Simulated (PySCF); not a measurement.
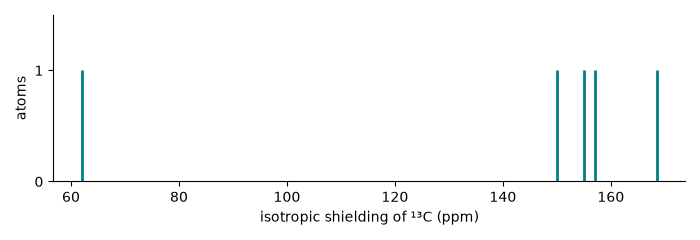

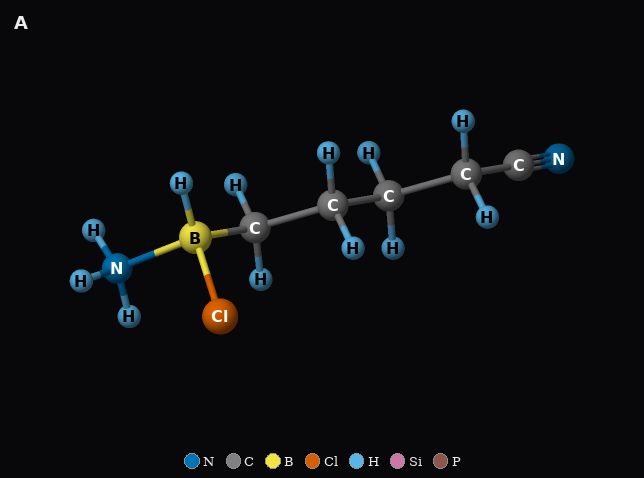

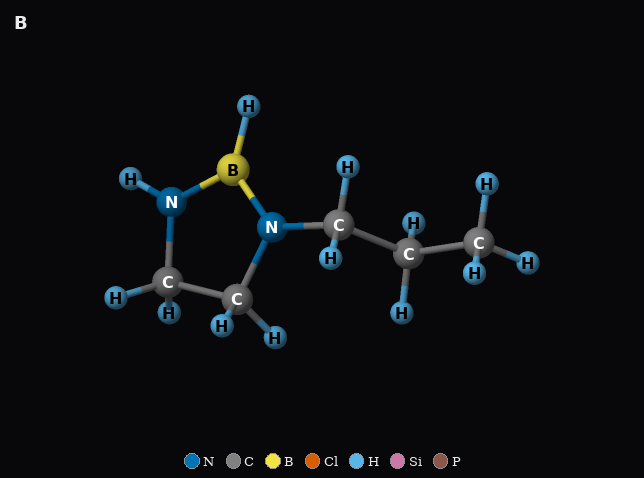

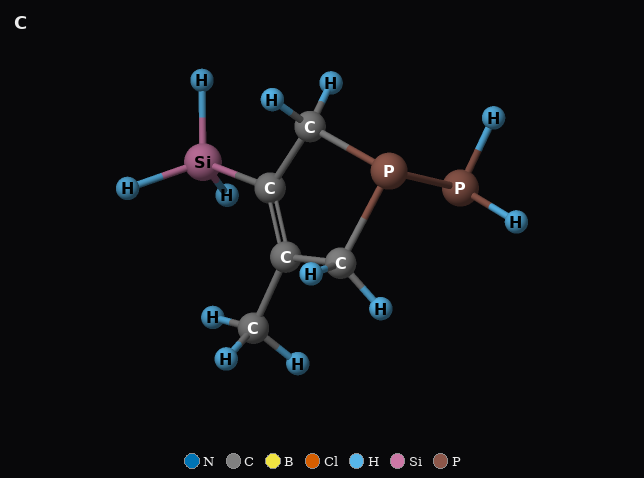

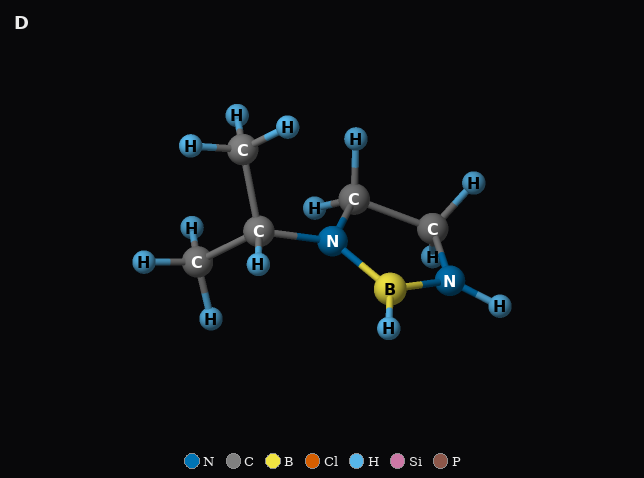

The sticks are computed shieldings of one of the molecules, for one fixed geometry (GFN2-xTB) with near-equal lines merged to their mean. Low shielding means a high chemical shift. Method: GIAO PBE0/pcSseg-1 NMR shielding, non-relativistic, gas phase (PySCF 2.14.0).

Match the spectrum to a structure.

Answer. A, `N#CCCCC[B@@H-]([NH3+])Cl`. Its 5 C atoms give lines at 62.0, 150.0, 155.0, 157.0, 168.5 ppm.

The geometry is semi-empirical. Around B, P, Si such bond lengths and angles can be off by a tenth of an ångström or more and by several degrees, and values that hang on the shape move with them.

Cost: 4 timed runs behind this (PBE0/pcSseg-1 NMR shielding; inputs of 20 to 21 atoms) took 45 to 71 s of wall time each, on one thread of Arm Neoverse N1 or Arm Neoverse V2. The hosts were shared, so the times are rough.
